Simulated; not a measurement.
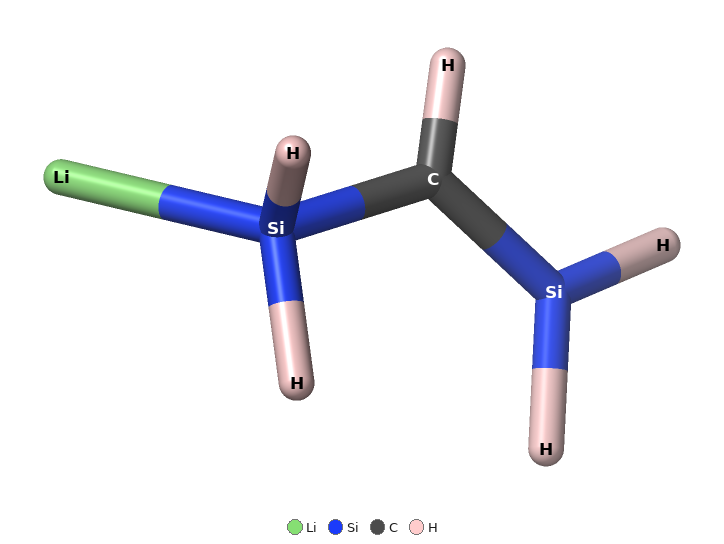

The geometry was computed by an optimisation with PBE-D4/def2-SVP. No frequency run is at hand to confirm it as a minimum. Level of theory: RKS PBE-D4/def2-SVP.

Computed properties:

The species is CH₅LiSi₂.
- dipole moment: 6.94 D
- dispersion correction: −21.0 kJ/mol

Time and hardware: the run behind this (9 atoms in its input) needed 23 s on 2 threads of Arm Neoverse V2. The host was shared, and the program was a development build.
